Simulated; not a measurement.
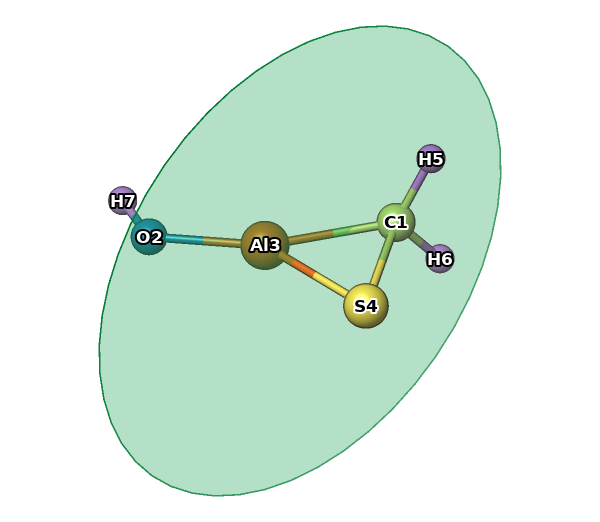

A disc through the centre of mass is drawn in. Atoms fade into the background with distance from the viewer. The geometry was computed by an optimisation with PBE-D4/def2-SVP. No frequency run is at hand to confirm it as a minimum.

### Is the plane of the disc a mirror plane of the structure?

No. The point group is Cs, with 1 mirror plane, and this plane isn't one of its mirror planes.

The run behind this (7 atoms in its input) took 38 s on 2 threads of Arm Neoverse V1. The host was shared, and the program was a development build.
